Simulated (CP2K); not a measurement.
**SiH3O4 (SMILES [O][Si](O)(O)O) at PM6**

What is the vertical doublet–quartet gap of SiH3O4 at PM6? 

Program for the calculation: CP2K 2026.2.

12 further runs of the same task are left out: 8 that didn't finish, 4 set aside as unsound or not needed.

### 1 The molecule

SiH3O4: 8 atoms, total charge 0, spin state doublet. SMILES: `[O][Si](O)(O)O`. Geometry: relaxed at PBE0-D4/def2-TZVP. This is one conformer, not always the lowest.

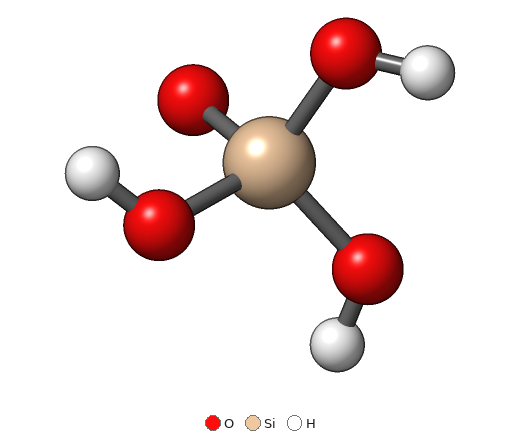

Viewed from a chosen angle; oxygen red, silicon light orange, hydrogen white.

### 2 The energy at PM6

calc.inp reads:

```
&GLOBAL
 PROJECT calc
 RUN_TYPE ENERGY
 PRINT_LEVEL MEDIUM
&END GLOBAL

&FORCE_EVAL
 METHOD Quickstep
 &DFT
  MULTIPLICITY 2
  SPIN_POLARIZED T
  &QS
   METHOD PM6
   EPS_DEFAULT 1.0E-10
   &SE
    &COULOMB
     CUTOFF [angstrom] 50
     RC_RANGE [angstrom] 0
    &END COULOMB
    &EXCHANGE
     CUTOFF [angstrom] 50
     RC_RANGE [angstrom] 0
    &END EXCHANGE
   &END SE
  &END QS
  &POISSON
   PERIODIC NONE
   POISSON_SOLVER ANALYTIC
  &END POISSON
  &SCF
   SCF_GUESS ATOMIC
   EPS_SCF 1.0E-06
   MAX_SCF 100
   &DIAGONALIZATION
    ALGORITHM STANDARD
   &END DIAGONALIZATION
   &MIXING
    METHOD DIRECT_P_MIXING
    ALPHA 0.4
   &END MIXING
  &END SCF
  &PRINT
   &MOMENTS
    PERIODIC F
    REFERENCE COM
    MAX_MOMENT 1
   &END MOMENTS
   &MO ON
    ENERGIES T
    OCCUPATION_NUMBERS T
    NDIGITS 6
    &EACH
     QS_SCF 0
    &END EACH
    ADD_LAST NUMERIC
   &END MO
   &HIRSHFELD OFF
   &END HIRSHFELD
  &END PRINT
 &END DFT
 &SUBSYS
  &CELL
   ABC 10.7 11.5 11.5
   PERIODIC NONE
  &END CELL
  &COORD
   O     -1.417600     0.247800     1.193000
   Si    -0.195800     0.058700     0.091000
   O      1.117100    -0.067300     1.049800
   O     -0.249900     1.339100    -0.902700
   O     -0.266300    -1.263500    -0.849700
   H      1.271400     0.633000     1.686700
   H     -0.094000     1.173100    -1.833800
   H     -0.165000    -2.120800    -0.434300
  &END COORD
  &TOPOLOGY
   &CENTER_COORDINATES
   &END CENTER_COORDINATES
  &END TOPOLOGY
 &END SUBSYS
&END FORCE_EVAL
```

Run with:

```
$ OMP_NUM_THREADS=1 cp2k.psmp calc.inp > calc.out
```

The program printed:

```text
CP2K| version string:                                       CP2K version 2026.2
[...]
 GLOBAL| Method name                                                        CP2K
[...]
 GLOBAL| Run type                                                         ENERGY
[...]
                             - Atoms:                                          8
[...]
                             - Spherical basis functions:                     28
[...]
 Number of electrons:                                                         16
[...]
     1 P_Mix/Diag. 0.40E+00    0.0     0.34922612       -40.6648292404 -4.07E+01
[...]
    34 DIIS/Diag.  0.36E-06    0.0     0.00000100       -47.0998985736  3.58E-12
  *** SCF run converged in    34 steps ***
  Core-core repulsion energy [eV]:                           2124.54885309024394
  Core Hamiltonian energy [eV]:                             -2171.64738555222948
  Two-electron integral energy [eV]:                        -2469.10977445725484
  Electronic energy [eV]:                                   -3406.20227278085667
  Total energy [eV]:                                        -1281.65341969061296
  Atomic reference energy [eV]:                              1272.48720744538832
  Heat of formation [kcal/mol]:                              -211.37789266576820
[...]
 SE_DIPOLE| Moment [Debye]         -1.14108333       0.53256640       0.07607712
 SE_DIPOLE| Derivative [a.u.]       0.00000000       0.00000000       0.00000000
 ENERGY| Total FORCE_EVAL ( QS ) energy [hartree]            -47.099898573582173
[...]
```

Wall time 0.32 s (1 thread of Arm Neoverse V1, shared host).

### 3 The quartet

calc.inp reads:

```
&GLOBAL
  PROJECT calc
  RUN_TYPE ENERGY
  PRINT_LEVEL MEDIUM
&END GLOBAL

&FORCE_EVAL
  METHOD QS
  &DFT
    CHARGE 0
    MULTIPLICITY 4
    SPIN_POLARIZED T
    # Quickstep
    &QS
      METHOD PM6
      EPS_DEFAULT 1.0E-10
      &SE
        &COULOMB
          CUTOFF [angstrom] 50
          RC_RANGE [angstrom] 0
        &END COULOMB
        &EXCHANGE
          CUTOFF [angstrom] 50
          RC_RANGE [angstrom] 0
        &END EXCHANGE
      &END SE
    &END QS
    # cluster boundary conditions
    &POISSON
      PERIODIC NONE
      POISSON_SOLVER ANALYTIC
    &END POISSON
    # self-consistent field
    &SCF
      SCF_GUESS ATOMIC
      EPS_SCF 1.0E-06
      MAX_SCF 100
      &DIAGONALIZATION
        ALGORITHM STANDARD
      &END DIAGONALIZATION
      &MIXING
        METHOD DIRECT_P_MIXING
        ALPHA 0.4
      &END MIXING
    &END SCF
    # extra output
    &PRINT
      &MOMENTS
        PERIODIC F
        REFERENCE COM
        MAX_MOMENT 1
      &END MOMENTS
      &MO ON
        ENERGIES T
        OCCUPATION_NUMBERS T
        NDIGITS 6
        &EACH
          QS_SCF 0
        &END EACH
        ADD_LAST NUMERIC
      &END MO
      &HIRSHFELD OFF
      &END HIRSHFELD
    &END PRINT
  &END DFT
  # structure
  &SUBSYS
    # vacuum box
    &CELL
      ABC [angstrom] 10.7 11.5 11.5
      PERIODIC NONE
    &END CELL
    &COORD
      O     -1.417600     0.247800     1.193000
      Si    -0.195800     0.058700     0.091000
      O      1.117100    -0.067300     1.049800
      O     -0.249900     1.339100    -0.902700
      O     -0.266300    -1.263500    -0.849700
      H      1.271400     0.633000     1.686700
      H     -0.094000     1.173100    -1.833800
      H     -0.165000    -2.120800    -0.434300
    &END COORD
    &TOPOLOGY
      &CENTER_COORDINATES
      &END CENTER_COORDINATES
    &END TOPOLOGY
  &END SUBSYS
&END FORCE_EVAL
```

Run with:

```
$ OMP_NUM_THREADS=1 cp2k.psmp -i calc.inp -o calc.out
```

The program printed:

```text
CP2K| version string:                                       CP2K version 2026.2
[...]
 GLOBAL| Method name                                                        CP2K
[...]
 GLOBAL| Run type                                                         ENERGY
[...]
                             - Atoms:                                          8
[...]
                             - Spherical basis functions:                     28
[...]
 Number of electrons:                                                         17
[...]
     1 P_Mix/Diag. 0.40E+00    0.0     0.45664349       -40.6648292404 -4.07E+01
[...]
    34 DIIS/Diag.  0.21E-06    0.0     0.00000079       -46.9133063169  5.68E-12
  *** SCF run converged in    34 steps ***
  Core-core repulsion energy [eV]:                           2124.54885309024394
  Core Hamiltonian energy [eV]:                             -2143.15119161879329
  Two-electron integral energy [eV]:                        -2515.94729528226435
  Electronic energy [eV]:                                   -3401.12483925992547
  Total energy [eV]:                                        -1276.57598616968153
  Atomic reference energy [eV]:                              1272.48720744538832
  Heat of formation [kcal/mol]:                               -94.28948481615052
[...]
 SE_DIPOLE| Moment [Debye]          1.25239798       0.00364267      -2.38956997
 SE_DIPOLE| Derivative [a.u.]       0.00000000       0.00000000       0.00000000
 ENERGY| Total FORCE_EVAL ( QS ) energy [hartree]            -46.913306316911331
[...]
```

Run time: 0.32 s. Hardware: 1 thread of Arm Neoverse V1, shared host.

### 4 Outcome

Level: PM6.

| quantity | value |
| --- | --- |
| doublet: total energy | -47.09990 Eh |
| doublet: dipole moment | 1.26 D |
| doublet: HOMO energy (highest over α and β) | -11.12 eV |
| doublet: heat of formation | -211.4 kcal/mol |
| quartet: total energy | -46.91331 Eh |
| quartet: dipole moment | 2.70 D |
| quartet: HOMO energy (highest over α and β) | -5.69 eV |
| quartet: heat of formation | -94.3 kcal/mol |
| vertical energy of the quartet above the doublet | 5.077 eV |

What this shows: At this shape the quartet lies 5.08 eV (490 kJ/mol) above the doublet.
